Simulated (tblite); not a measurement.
# Run report: C3H11PSSi2, geometry relaxation (part 1 of 2)

The run: geometry relaxation of C3H11PSSi2. Method and program: GFN2-xTB geometry optimisation, gas phase (tblite 0.8.0).

It belongs to a series of runs on one base structure; here: constitutional isomer.

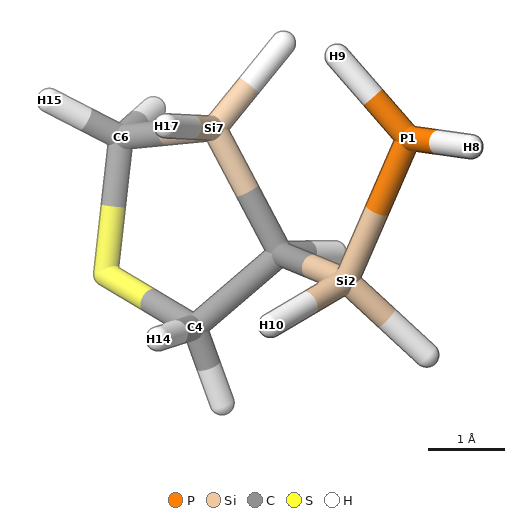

Fig. 1: The starting structure (stick view, seen at a tilt; atoms are numbered from 1 in the order of the input).

## Summary

- outcome: converged
- total energy: −577.8430 eV
- hardware: 1 CPU thread, shared host
- wall time: 2.5 s
- peak memory: 0.18 GiB

## Input file
```
{"job": {"kind": "relax", "xc": "GFN2-xTB", "basis": "xTB"}, "charge": 0, "multiplicity": 1}
P     -2.677500     0.937300     0.400100
Si    -1.680800    -0.897000    -0.221300
C      0.153600    -0.693900     0.179800
C      0.934600    -1.493200    -0.823200
S      2.609500    -0.832300    -0.856900
C      2.454400     0.917000    -0.373600
Si     0.597800     1.085500    -0.246700
H     -4.113600     0.900900     0.295600
H     -2.078700     2.139300    -0.102200
H     -1.758500    -1.171900    -1.646000
H     -2.180900    -2.058300     0.527300
H      0.354800    -0.934300     1.226600
H      0.958500    -2.585300    -0.545800
H      0.467100    -1.404200    -1.816300
H      2.840700     1.585200    -1.164200
H      2.950800     1.055400     0.617000
H     -0.021300     1.437300    -1.517100
H      0.180800     2.018800     0.790400
```

The first line tells a small driver script what to run in tblite; the rest is the geometry in Å.

Command:
```bash
OMP_NUM_THREADS=1 python <driver script> task.json out
```

## What the program printed
```
step      E/eV     max force
  0    -576.54380    1.876
  1    -576.76160    1.652
  2    -577.13215    1.668
  3    -577.32778    1.286
  4    -577.46262    1.183
  5    -577.51479    0.699
  6    -577.55829    0.429
  7    -577.57471    0.408
  8    -577.61494    0.435
  9    -577.62800    0.369
 10    -577.64757    0.360
 11    -577.66557    0.325
 12    -577.68783    0.386
 13    -577.70520    0.369
 14    -577.71565    0.200
 15    -577.72060    0.166
 16    -577.72436    0.162
 17    -577.72891    0.159
 18    -577.73351    0.186
 19    -577.73738    0.141
 20    -577.74049    0.163
 21    -577.74339    0.183
 22    -577.74680    0.195
 23    -577.75114    0.261
 24    -577.75595    0.239
 25    -577.76046    0.185
 26    -577.76475    0.188
 27    -577.76924    0.189
 28    -577.77361    0.218
 29    -577.77746    0.165
 30    -577.78043    0.120
 31    -577.78241    0.106
 32    -577.78394    0.096
 33    -577.78550    0.101
 34    -577.78725    0.121
 35    -577.78937    0.105
 36    -577.79173    0.133
 37    -577.79386    0.109
 38    -577.79545    0.084
 39    -577.79662    0.082
 40    -577.79766    0.076
 41    -577.79868    0.097
 42    -577.79960    0.079
 43    -577.80050    0.099
 44    -577.80165    0.113
 45    -577.80323    0.103
 46    -577.80500    0.126
 47    -577.80641    0.089
 48    -577.80726    0.052
 49    -577.80784    0.045
 50    -577.80839    0.066
 51    -577.80896    0.067
 52    -577.80948    0.047
 53    -577.81001    0.047
 54    -577.81068    0.069
 55    -577.81155    0.097
 56    -577.81255    0.100
 57    -577.81355    0.073
 58    -577.81444    0.064
 59    -577.81521    0.064
 60    -577.81599    0.071
 61    -577.81683    0.068
 62    -577.81761    0.075
 63    -577.81832    0.056
 64    -577.81884    0.053
 65    -577.81923    0.055
 66    -577.81961    0.055
 67    -577.82021    0.078
 68    -577.82117    0.103
 69    -577.82255    0.093
 70    -577.82386    0.113
 71    -577.82522    0.103
 72    -577.82626    0.110
 73    -577.82863    0.109
 74    -577.83011    0.110
 75    -577.83175    0.089
 76    -577.83263    0.066
 77    -577.83349    0.073
 78    -577.83425    0.064
 79    -577.83487    0.053
 80    -577.83530    0.047
 81    -577.83557    0.040
 82    -577.83584    0.039
 83    -577.83616    0.039
 84    -577.83643    0.031
 85    -577.83665    0.025
 86    -577.83680    0.023
 87    -577.83692    0.024
 88    -577.83705    0.025
 89    -577.83719    0.025
 90    -577.83731    0.018
 91    -577.83741    0.020
 92    -577.83749    0.025
 93    -577.83757    0.026
 94    -577.83768    0.028
 95    -577.83781    0.026
 96    -577.83794    0.027
 97    -577.83806    0.027
 98    -577.83815    0.023
 99    -577.83825    0.026
100    -577.83837    0.033
101    -577.83854    0.035
102    -577.83876    0.034
103    -577.83899    0.038
104    -577.83918    0.031
105    -577.83935    0.034
106    -577.83955    0.035
107    -577.83979    0.034
108    -577.84002    0.037
109    -577.84017    0.024
110    -577.84025    0.019
111    -577.84031    0.018
112    -577.84039    0.019
113    -577.84051    0.022
114    -577.84063    0.026
115    -577.84073    0.021
116    -577.84078    0.014
117    -577.84081    0.014
118    -577.84084    0.013
119    -577.84089    0.015
120    -577.84094    0.016
121    -577.84099    0.016
122    -577.84103    0.016
123    -577.84109    0.020
124    -577.84117    0.026
125    -577.84130    0.030
126    -577.84145    0.026
127    -577.84158    0.022
128    -577.84169    0.026
129    -577.84180    0.023
130    -577.84195    0.027
131    -577.84208    0.020
132    -577.84218    0.022
133    -577.84228    0.021
134    -577.84239    0.026
135    -577.84249    0.041
136    -577.84256    0.030
137    -577.84261    0.017
138    -577.84265    0.021
139    -577.84270    0.018
140    -577.84278    0.020
141    -577.84284    0.018
142    -577.84287    0.014
143    -577.84291    0.011
144    -577.84293    0.011
145    -577.84295    0.010
```

## Trajectory as extended XYZ (Å, eV, eV/Å), 12 of the 146 frames kept, from step=0 to step=145
```
18
Properties=species:S:1:pos:R:3:forces:R:3 step=0 energy=-576.54380
P    -2.6775    0.9373    0.4001   -0.4420   0.7440   1.6650
Si   -1.6808   -0.8970   -0.2213   -0.4100  -0.4220  -0.0990
C     0.1536   -0.6939    0.1798   -0.8570   0.4150  -0.0670
C     0.9346   -1.4932   -0.8232   -0.4600  -0.9000   0.4700
S     2.6095   -0.8323   -0.8569    1.5700  -0.4050  -0.4340
C     2.4544    0.9170   -0.3736    0.0630   0.1890   0.2370
Si    0.5978    1.0855   -0.2467   -0.4730   0.6040   0.6010
H    -4.1136    0.9009    0.2956    1.3050   0.3320  -0.6980
H    -2.0787    2.1393   -0.1022   -1.1350  -1.0300  -0.2880
H    -1.7585   -1.1719   -1.6460   -0.1400  -0.1550  -0.3430
H    -2.1809   -2.0583    0.5273   -0.1680   0.1960  -0.0320
H     0.3548   -0.9343    1.2266    0.2140  -0.1200  -0.2480
H     0.9585   -2.5853   -0.5458    0.3020   0.9680  -0.3500
H     0.4671   -1.4042   -1.8163    0.4060  -0.0860   0.1870
H     2.8407    1.5852   -1.1642    0.2180  -0.5580   0.6100
H     2.9508    1.0554    0.6170   -0.1350   0.0060  -1.0210
H    -0.0213    1.4373   -1.5171    0.0690   0.0830  -0.3320
H     0.1808    2.0188    0.7904    0.0730   0.1410   0.1420
18
Properties=species:S:1:pos:R:3:forces:R:3 step=13 energy=-577.70520
P    -2.7348    0.9300    0.7415   -0.1280   0.1030  -0.0240
Si   -1.7787   -0.8775   -0.1551   -0.0290  -0.0370  -0.0740
C     0.0885   -0.6202    0.1002    0.1200  -0.1810  -0.1050
C     0.9606   -1.4606   -0.8204    0.1210  -0.1460   0.0020
S     2.7256   -0.8734   -0.8257   -0.3270  -0.1700   0.0050
C     2.4757    0.8739   -0.3894    0.0160   0.0800   0.0550
Si    0.6072    1.1797   -0.2218    0.1240   0.0300   0.0640
H    -3.9585    0.7941    0.1092    0.0470  -0.0560   0.0370
H    -2.2681    1.8047   -0.2246   -0.0920  -0.0030   0.0310
H    -2.0042   -1.0638   -1.5858   -0.0870   0.0300  -0.1900
H    -2.3479   -2.0398    0.5208    0.0410  -0.1200   0.1040
H     0.3127   -0.8936    1.1341    0.1070   0.0680   0.0280
H     1.0299   -2.5052   -0.5055   -0.0920   0.1000  -0.0300
H     0.6182   -1.4384   -1.8616    0.0290   0.0820   0.2110
H     2.9348    1.4773   -1.1699    0.0420  -0.0060   0.1100
H     3.0036    1.0311    0.5515    0.0190   0.1130  -0.1200
H     0.0631    1.5754   -1.5220    0.0130   0.1210  -0.1040
H     0.2634    2.1127    0.8482    0.0770  -0.0100   0.0000
18
Properties=species:S:1:pos:R:3:forces:R:3 step=26 energy=-577.76475
P    -2.8073    0.8835    0.7453   -0.0190  -0.0080   0.0490
Si   -1.7791   -0.8838   -0.1754   -0.0700   0.0670  -0.0010
C     0.0848   -0.5787    0.0733   -0.0460   0.0860  -0.0030
C     0.9506   -1.4555   -0.8069   -0.0760  -0.0330   0.0070
S     2.7134   -0.9439   -0.7158   -0.0060   0.0590  -0.0070
C     2.5143    0.8477   -0.3953    0.0000  -0.0780  -0.0290
Si    0.6571    1.2133   -0.2483   -0.0300   0.0380  -0.0180
H    -4.0078    0.6614    0.1100   -0.1250  -0.0760   0.0340
H    -2.4263    1.7799   -0.2321    0.0650   0.0470  -0.0220
H    -2.1284   -1.0064   -1.5986    0.0870  -0.0440   0.0030
H    -2.2386   -2.0876    0.5277    0.0210  -0.0010  -0.0240
H     0.3187   -0.8027    1.1214   -0.0090  -0.0070  -0.0450
H     0.9339   -2.4985   -0.5052    0.0330  -0.1300   0.1140
H     0.6251   -1.4187   -1.8462    0.0890   0.1390  -0.0910
H     2.9924    1.3961   -1.2022    0.0510  -0.0560  -0.0060
H     3.0447    1.0641    0.5292    0.0580  -0.0090  -0.0320
H     0.1607    1.7328   -1.5317    0.0010  -0.0330   0.0520
H     0.3835    2.1032    0.8743   -0.0230   0.0400   0.0180
18
Properties=species:S:1:pos:R:3:forces:R:3 step=40 energy=-577.79766
P    -2.9176    0.8200    0.7670   -0.0140   0.0530  -0.0440
Si   -1.7896   -0.8508   -0.2052    0.0210  -0.0200   0.0160
C     0.0658   -0.4998    0.0520   -0.0180  -0.0190   0.0030
C     0.9224   -1.4234   -0.7929    0.0080   0.0030   0.0220
S     2.6962   -1.0180   -0.5669    0.0100  -0.0510  -0.0020
C     2.5719    0.7991   -0.4153   -0.0100   0.0060  -0.0040
Si    0.7291    1.2629   -0.2517   -0.0700  -0.0240   0.0190
H    -4.1343    0.5227    0.1785    0.0520  -0.0190   0.0110
H    -2.6031    1.7535   -0.2087   -0.0350  -0.0210   0.0450
H    -2.0871   -1.0196   -1.6349    0.0130   0.0190   0.0040
H    -2.1521   -2.0940    0.4914   -0.0260   0.0190  -0.0410
H     0.2784   -0.7254    1.1047   -0.0030  -0.0010  -0.0180
H     0.8160   -2.4680   -0.5009    0.0330   0.0000  -0.0170
H     0.6924   -1.3365   -1.8568   -0.0010   0.0370   0.0380
H     3.0595    1.2461   -1.2783   -0.0190  -0.0180  -0.0370
H     3.1516    1.0640    0.4660   -0.0100   0.0370   0.0070
H     0.2250    1.8309   -1.5072    0.0330  -0.0250  -0.0230
H     0.4669    2.1426    0.8827    0.0360   0.0230   0.0220
18
Properties=species:S:1:pos:R:3:forces:R:3 step=53 energy=-577.81001
P    -2.9600    0.7941    0.7830    0.0140  -0.0280   0.0270
Si   -1.7905   -0.8290   -0.2217    0.0160   0.0150  -0.0110
C     0.0574   -0.4831    0.0784    0.0240  -0.0090  -0.0350
C     0.9229   -1.4022   -0.7657    0.0380  -0.0180   0.0150
S     2.6878   -1.0503   -0.4457    0.0350   0.0090   0.0050
C     2.5875    0.7727   -0.4358   -0.0230   0.0280   0.0080
Si    0.7524    1.2670   -0.2390    0.0060   0.0070   0.0130
H    -4.1606    0.4127    0.2197   -0.0350   0.0040   0.0030
H    -2.7362    1.7492   -0.1891    0.0110   0.0260  -0.0370
H    -2.0429   -0.9667   -1.6645   -0.0060   0.0440   0.0110
H    -2.1908   -2.0893    0.4190    0.0100  -0.0060  -0.0130
H     0.2575   -0.7135    1.1324   -0.0130   0.0010  -0.0350
H     0.7839   -2.4556   -0.5289   -0.0190  -0.0190   0.0190
H     0.7452   -1.2587   -1.8334   -0.0220   0.0020   0.0320
H     3.0359    1.1456   -1.3543   -0.0010  -0.0250  -0.0090
H     3.2027    1.1071    0.3962    0.0150   0.0020  -0.0140
H     0.2807    1.8275   -1.5116   -0.0320  -0.0200   0.0210
H     0.5584    2.1788    0.8846   -0.0170  -0.0130   0.0010
18
Properties=species:S:1:pos:R:3:forces:R:3 step=66 energy=-577.81961
P    -2.9619    0.7964    0.7889   -0.0100   0.0280  -0.0120
Si   -1.7800   -0.7971   -0.2499   -0.0050  -0.0070  -0.0020
C     0.0651   -0.4943    0.1005    0.0020  -0.0070  -0.0100
C     0.9471   -1.4128   -0.7261    0.0150  -0.0230   0.0030
S     2.7008   -1.0537   -0.3641    0.0190   0.0480   0.0200
C     2.5887    0.7687   -0.4606    0.0170  -0.0140  -0.0210
Si    0.7574    1.2544   -0.2152   -0.0190   0.0000  -0.0110
H    -4.1738    0.3832    0.2662    0.0250   0.0070   0.0150
H    -2.7919    1.7487   -0.2026   -0.0010  -0.0270   0.0310
H    -2.0258   -0.8189   -1.6983    0.0190  -0.0160  -0.0220
H    -2.1933   -2.0905    0.3105   -0.0130  -0.0040  -0.0230
H     0.2391   -0.7277    1.1570   -0.0150  -0.0060  -0.0070
H     0.8024   -2.4680   -0.5009   -0.0160  -0.0110   0.0350
H     0.7929   -1.2611   -1.7960   -0.0150  -0.0080   0.0110
H     2.9905    1.0737   -1.4252   -0.0180   0.0170   0.0010
H     3.2440    1.1620    0.3130   -0.0060  -0.0260  -0.0130
H     0.2267    1.7766   -1.4794    0.0100   0.0490  -0.0120
H     0.5632    2.1667    0.9058    0.0100   0.0010   0.0160
```

Hardware used: one thread of Arm Neoverse N1. The machine was shared with other jobs.
